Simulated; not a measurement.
## Geometry relaxation of CO

- system: CO
- method: RKS PBE0-D4/def2-SVPD

Figures and captions count atoms from 1; the log counts them from 0 in places.

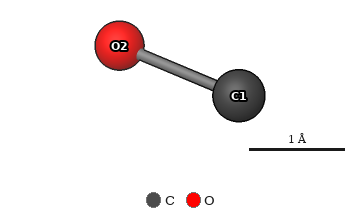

Figure 1. The starting structure (ball-and-stick view, seen at an oblique angle; atoms are numbered from 1 in the order of the input).

### Key numbers

| quantity | value |
| --- | --- |
| outcome | converged |
| total energy | −3077.6797 eV |
| mean-field energy | −3077.6711 eV |
| largest force (length of the vector) at the end | under 0.001 eV/Å |
| hardware | 1 thread of Arm Neoverse V1, 24 GiB of memory available, shared host |
| wall time | 2.7 s |
| peak memory | 0.083 GiB |

### Input
```yaml
crystal:
  periodic: [false, false, false]
  atoms:
    - { symbol: C, position_ang: [0.0, 0.0, 0.0] }
    - { symbol: O, position_ang: [0.0, 0.0, 1.52] }
basis:
  gaussian: { orbitals: def2-SVPD }
hamiltonian:
  xc: pbe0
  dispersion: d4
output:
  forces: true
relax:
  f_tol: 0.003
  max_steps: 120
```

Launched with:
```bash
dft run input.yaml --threads 1 --pin off --max-ram 2560MiB --backend cpu --events-out ev --progress --plain --runs-dir out
```

### The program's output
```
The last accepted step is kept in [file] (removed where the run ends without a failure and the disk answers)
Engine: dft, aarch64-unknown-linux-gnu
Functional definition: PBE0
  parameter a = 0.25
  parameter kappa = 0.804
  parameter beta = 0.06672455060314922
  exchange = (1 - a)*pbe_x(kappa = kappa, mu = beta*pi^2/3) + a*exact_x
  correlation = pbe_c(beta = beta)
354 factors; their error is unknown
mean field evaluation 1: about -3066.8180 eV, gradient 5.5e1 eV
mean field evaluation 2: about -2953.4277 eV, gradient 2.0e2 eV
mean field evaluation 4: about -3073.2212 eV, gradient 5.8e0 eV
mean field evaluation 8: about -3073.2800 eV, gradient 1.7e-2 eV
mean field evaluation 16: about -3073.2811 eV, gradient 4.8e-6 eV
mean field -3073.28112489 eV, -112.9409981949 hartree, gradient 4.8e-6 eV, S^2 0.000000; 0 other end points of the search recorded, 0 dependent functions left out
the calculation of the forces begins
reference -3073.28115091 eV, -112.9409991511 hartree; 7, 7 occupied and 36, 36 virtual orbitals, 354 factors
relax step   1: F+E_penalty+E_count = -3073.28967322 eV  Δ(F+E_penalty+E_count) = +0.000e0 eV  max|allowed force component| = 1.438e1 eV/Å  Δτ_max = 0.0000 Å  (28 SCF iters, accepted)
these checks for a lower state are left out or cut short: starts, cluster_reference, orbital_swaps, neighbouring_geometries, increment
354 factors; their error is unknown
mean field -3077.45887453 eV, -113.0945276624 hartree, gradient 4.4e-6 eV, S^2 0.000000; 0 other end points of the search recorded, 0 dependent functions left out
the calculation of the forces begins
reference -3077.45889970 eV, -113.0945285873 hartree; 7, 7 occupied and 36, 36 virtual orbitals, 354 factors
relax step   2: F+E_penalty+E_count = -3077.46746896 eV  Δ(F+E_penalty+E_count) = -4.178e0 eV  max|allowed force component| = 6.422e0 eV/Å  Δτ_max = 0.1649 Å  (31 SCF iters, accepted)
these checks for a lower state are left out or cut short: starts, cluster_reference, orbital_swaps, neighbouring_geometries, increment
354 factors; their error is unknown
mean field evaluation 32: about -3076.4573 eV, gradient 3.7e-4 eV
mean field -3076.45727591 eV, -113.0577195921 hartree, gradient 7.5e-6 eV, S^2 0.000000; 0 other end points of the search recorded, 0 dependent functions left out
the calculation of the forces begins
reference -3076.45730059 eV, -113.0577204991 hartree; 7, 7 occupied and 36, 36 virtual orbitals, 354 factors
relax step   3: F+E_penalty+E_count = -3076.46588401 eV  Δ(F+E_penalty+E_count) = +1.002e0 eV  max|allowed force component| = 2.356e1 eV/Å  Δτ_max = 0.0900 Å  (30 SCF iters, rejected (line search))
these checks for a lower state are left out or cut short: starts, cluster_reference, orbital_swaps, neighbouring_geometries, increment
354 factors; their error is unknown
mean field -3077.65417741 eV, -113.1017049110 hartree, gradient 4.4e-6 eV, S^2 0.000000; 0 other end points of the search recorded, 0 dependent functions left out
the calculation of the forces begins
reference -3077.65420235 eV, -113.1017058275 hartree; 7, 7 occupied and 36, 36 virtual orbitals, 354 factors
relax step   4: F+E_penalty+E_count = -3077.66277536 eV  Δ(F+E_penalty+E_count) = -1.953e-1 eV  max|allowed force component| = 2.011e0 eV/Å  Δτ_max = 0.0225 Å  (27 SCF iters, accepted)
these checks for a lower state are left out or cut short: starts, cluster_reference, orbital_swaps, neighbouring_geometries, increment
354 factors; their error is unknown
mean field -3077.67107154 eV, -113.1023257588 hartree, gradient 2.1e-5 eV, S^2 0.000000; 0 other end points of the search recorded, 0 dependent functions left out
the calculation of the forces begins
reference -3077.67109641 eV, -113.1023266727 hartree; 7, 7 occupied and 36, 36 virtual orbitals, 354 factors
relax step   5: F+E_penalty+E_count = -3077.67967076 eV  Δ(F+E_penalty+E_count) = -1.690e-2 eV  max|allowed force component| = 1.825e-2 eV/Å  Δτ_max = 0.0083 Å  (26 SCF iters, accepted)
these checks for a lower state are left out or cut short: starts, cluster_reference, orbital_swaps, neighbouring_geometries, increment
354 factors; their error is unknown
mean field -3077.67105325 eV, -113.1023250865 hartree, gradient 2.0e-5 eV, S^2 0.000000; 0 other end points of the search recorded, 0 dependent functions left out
the calculation of the forces begins
reference -3077.67107812 eV, -113.1023260006 hartree; 7, 7 occupied and 36, 36 virtual orbitals, 354 factors
relax step   6: F+E_penalty+E_count = -3077.67965242 eV  Δ(F+E_penalty+E_count) = +1.835e-5 eV  max|allowed force component| = 7.115e-2 eV/Å  Δτ_max = 0.0003 Å  (27 SCF iters, rejected (line search))
these checks for a lower state are left out or cut short: starts, cluster_reference, orbital_swaps, neighbouring_geometries, increment
354 factors; their error is unknown
mean field evaluation 64: about -3077.6711 eV, gradient 2.1e-5 eV
mean field -3077.67107284 eV, -113.1023258066 hartree, gradient 2.1e-5 eV, S^2 0.000000; 0 other end points of the search recorded, 0 dependent functions left out
the calculation of the forces begins
reference -3077.67109771 eV, -113.1023267205 hartree; 7, 7 occupied and 36, 36 virtual orbitals, 354 factors
relax step   7: F+E_penalty+E_count = -3077.67967205 eV  Δ(F+E_penalty+E_count) = -1.288e-6 eV  max|allowed force component| = 2.215e-5 eV/Å  Δτ_max = 0.0001 Å  (16 SCF iters, accepted)
```

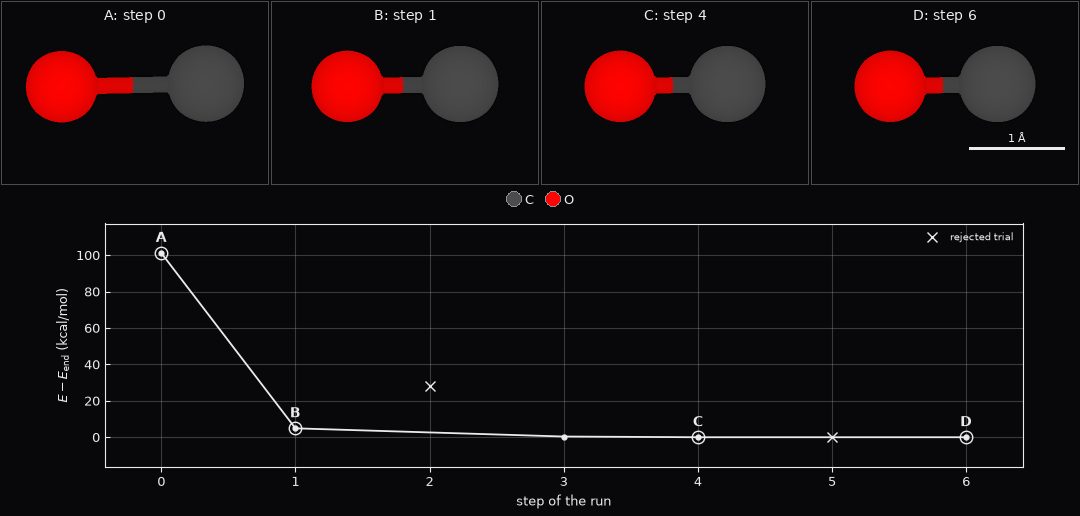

Figure 2. Frames of the relaxation (ball-and-stick view, seen at a tilt) above the curves, on which the letters mark them (the first geometry is step 0 here and step 1 in the log).

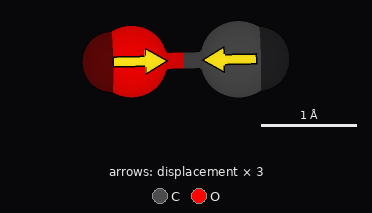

Figure 3. Start (faint) and end (solid) with the displacements as yellow arrows, magnified 3 times (ball-and-stick view, seen at a tilt). The two geometries are laid on each other by the best rigid fit. The largest moves after the best rigid fit, 0.20 Å, are those of C1 and O2. Largest moves by element: C 0.20 Å, O 0.20 Å. Among the contacts that change: C1–O2 1.520 → 1.129 Å. After 6 geometry steps the energy has fallen by 101.2 kcal/mol. Largest force component: 14 eV/Å at the start, under 0.0001 eV/Å at the end. The line search rejected the trial steps at points 2, 5 (counted from 0) and went back. (Atoms are counted from 1 in the order of the input.)

```
354 factors; their error is unknown
mean field -3077.67107284 eV, -113.1023258066 hartree, gradient 2.0e-5 eV, S^2 0.000000; 1 other end points of the search recorded, 0 dependent functions left out
the calculation of the forces begins
reference -3077.67109771 eV, -113.1023267205 hartree; 7, 7 occupied and 36, 36 virtual orbitals, 354 factors
Total energy: -3077.67969692 eV, -113.1026427357 hartree
Atom 0 at    -0.000000    -0.000000     0.195702 Å, force     0.000000    -0.000000     0.000022 eV/Å
Atom 1 at     0.000000     0.000000     1.324298 Å, force    -0.000000     0.000000    -0.000022 eV/Å
Dipole moment:     0.000000     0.000000     0.026307 e Å
```

### Trajectory as extended XYZ (Å, eV, eV/Å), 7 frames, from step=1 to step=7
```
2
Properties=species:S:1:pos:R:3:forces:R:3 step=1 energy=-3073.28967
C     0.0000    0.0000    0.0000    0.0000   0.0000  14.3842
O     0.0000    0.0000    1.5200    0.0000   0.0000 -14.3842
2
Properties=species:S:1:pos:R:3:forces:R:3 step=2 energy=-3077.46747
C     0.0000    0.0000    0.1649    0.0000   0.0000   6.4216
O     0.0000    0.0000    1.3551    0.0000   0.0000  -6.4216
2
Properties=species:S:1:pos:R:3:forces:R:3 step=3 energy=-3076.46588 accepted=F
C     0.0000    0.0000    0.2550    0.0000   0.0000 -23.5569
O     0.0000    0.0000    1.2650    0.0000   0.0000  23.5569
2
Properties=species:S:1:pos:R:3:forces:R:3 step=4 energy=-3077.66277
C     0.0000    0.0000    0.1875    0.0000   0.0000   2.0107
O     0.0000    0.0000    1.3325    0.0000   0.0000  -2.0107
2
Properties=species:S:1:pos:R:3:forces:R:3 step=5 energy=-3077.67967
C     0.0000    0.0000    0.1958    0.0000   0.0000  -0.0183
O     0.0000    0.0000    1.3242    0.0000   0.0000   0.0183
2
Properties=species:S:1:pos:R:3:forces:R:3 step=6 energy=-3077.67965 accepted=F
C     0.0000    0.0000    0.1954    0.0000   0.0000   0.0711
O     0.0000    0.0000    1.3246    0.0000   0.0000  -0.0711
2
Properties=species:S:1:pos:R:3:forces:R:3 step=7 energy=-3077.67967
C     0.0000    0.0000    0.1957    0.0000   0.0000   0.0000
O     0.0000    0.0000    1.3243    0.0000   0.0000   0.0000
```
